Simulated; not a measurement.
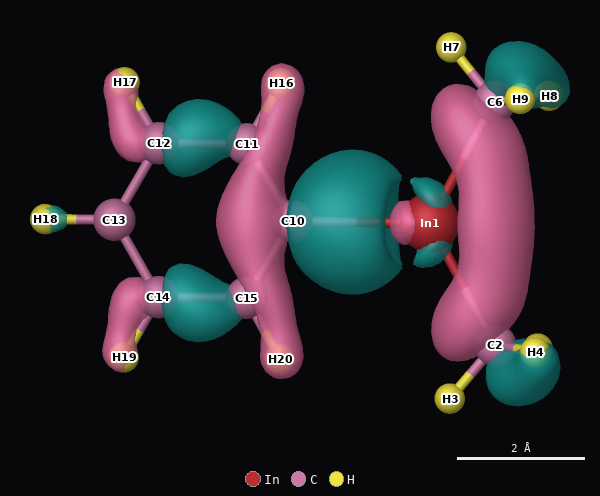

C$_{8}$H$_{11}$In (InMe2Ph). The HOMO at ±0.1 Å⁻³ᐟ² (teal and pink are the two phases), seen across its widest extent.

Geometry: PBE-D4/def2-SVP; core potentials replace the inner electrons of In.

Theory: RKS PBE0-D4/def2-TZVP.

```
atom    x (Å)    y (Å)    z (Å)
  In   0.8067   1.4271  -0.0031
   C   2.7765   1.5083   0.9455
   H   3.0123   0.5615   1.4687
   H   2.8199   2.3437   1.6724
   H   3.5516   1.6898   0.1734
   C  -0.1422   3.1535  -0.9552
   H  -1.0725   2.8641  -1.4810
   H   0.5524   3.6221  -1.6806
   H  -0.3910   3.9118  -0.1851
   C  -0.2662  -0.4713   0.0010
   C  -1.5222  -0.6003  -0.6346
   C  -2.2159  -1.8218  -0.6350
   C  -1.6626  -2.9419   0.0064
   C  -0.4163  -2.8362   0.6447
   C   0.2725  -1.6120   0.6387
   H  -1.9753   0.2675  -1.1433
   H  -3.1933  -1.9016  -1.1368
   H  -2.2046  -3.9005   0.0087
   H   0.0201  -3.7131   1.1490
   H   1.2501  -1.5507   1.1462
```

**Describe this orbital and give its energy.**

Its weight (Hirshfeld) is mainly on C10 (about 30 %), In1 (about 20 %), C6 (about 10 %) and C2 (about 10 %). Its energy is −7.06 eV.

The PBE0-D4/def2-TZVP single point behind this (20 atoms in its input) took 11 s (wall time) on 4 threads of Arm Neoverse V2. The command was `dft run in.yaml --threads 4 --pin off --events-out ev --progress --plain --max-ram 6963MiB`. The host was shared, and the program was a development build.
